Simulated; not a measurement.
# CaGa4: from a guess to a relaxed structure

Where does this trial cell of CaGa4 go when cell and atoms are let free?

Method: DFT PBE, scalar-relativistic, plane waves, PAW.

2 further runs of the same task are left out: 1 that didn't finish, 1 set aside as unsound or not needed.

**1. The starting structure**

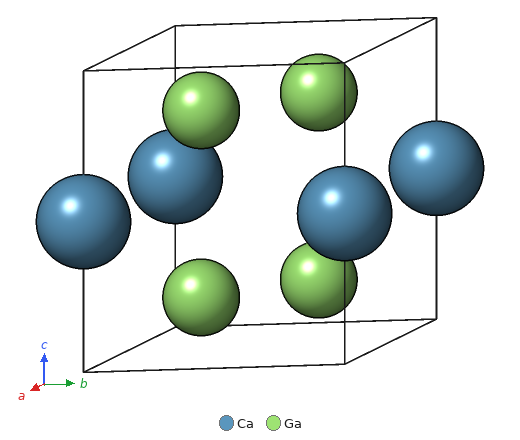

Start, viewed slightly off an axis; calcium blue, gallium green. Atoms on the faces are drawn again on the opposite ones.

Structure file:

```cif
data_structure
_symmetry_space_group_name_H-M 'P 1'
_symmetry_Int_Tables_number 1
_cell_length_a 4.8577
_cell_length_b 4.8577
_cell_length_c 5.6222
_cell_angle_alpha 90.000
_cell_angle_beta 90.000
_cell_angle_gamma 120.000
_cell_volume 114.89
loop_
_atom_site_label
_atom_site_type_symbol
_atom_site_fract_x
_atom_site_fract_y
_atom_site_fract_z
_atom_site_occupancy
Ca1 Ca 0.00000 0.00000 0.50000 1
Ga1 Ga 0.33333 0.66667 0.81027 1
Ga2 Ga 0.66667 0.33333 0.81027 1
Ga3 Ga 0.66667 0.33333 0.18973 1
Ga4 Ga 0.33333 0.66667 0.18973 1
```

The cell is invented: random cell by space group and Wyckoff sites (P6/mmm, No. 191). The dimensions are guesses.

**2. The guess as it stands, on a coarse mesh**

input.yaml reads:

```yaml
crystal:
  lattice:
    - [4.85771009, 0.0, 0.0]
    - [-2.42885504, 4.20690034, 0.0]
    - [0.0, 0.0, 5.62217435]
  atoms:
    - { symbol: Ca, position: [0.0, 0.0, 0.5] }
    - { symbol: Ga, position: [0.33333333, 0.66666667, 0.81027338] }
    - { symbol: Ga, position: [0.66666667, 0.33333333, 0.81027338] }
    - { symbol: Ga, position: [0.66666667, 0.33333333, 0.18972662] }
    - { symbol: Ga, position: [0.33333333, 0.66666667, 0.18972662] }
basis:
  ecutwfc: 420
kpoints:
  mp_grid: { grid: [6, 6, 4] }
hamiltonian:
  xc: pbe
scf:
  occupations: { method: gaussian, width: 0.1 }
  lower_state_search: "off"
output:
  forces: true
  stress: true
  eigenvalues: true
```

Launch:

```sh
$ dft run input.yaml --threads 1 --pin off --max-ram 2560MiB --backend cpu --events-out ev --progress --plain --runs-dir out
```

Standard output, shortened:

```text
[...]
SCF converged after 7 iterations
Free energy (F): -16948.187927 eV
[...]
E sigma→0 (E₀):  -16948.176958 eV
Entropy (-TS):   -0.021940 eV (-4.388 meV/atom)
Fermi energy:    7.932888 eV
[...]
--- Forces (eV/Å), atoms counted from 1 ---
  atom   1  Ca     0.00000000     0.00000000     0.00000000
  atom   2  Ga     0.00000000    -0.00000000    -4.19050701
  atom   3  Ga    -0.00000000    -0.00000000    -4.19050701
  atom   4  Ga    -0.00000000     0.00000000     4.19050701
  atom   5  Ga     0.00000000     0.00000000     4.19050701
[...]
--- Stress (GPa, compression-positive) ---
       -1.976740       0.000000      -0.000000
        0.000000      -1.976740       0.000000
       -0.000000       0.000000      24.371539
  P = ⅓ Tr σ = 6.8060 GPa (68.060 kbar)
--- Band table (eV; the first three rows and the last of 21) ---
[...]
```

It took 6.1 s on 1 thread of Arm Neoverse V1, shared host; peak memory 0.38 GiB.

Read-out: pressure 6.8 GPa, largest force 4.19 eV/Å, gap on this mesh none (metal). A cheap, loose relaxation comes first.

(Continued in part 2 of 3.)
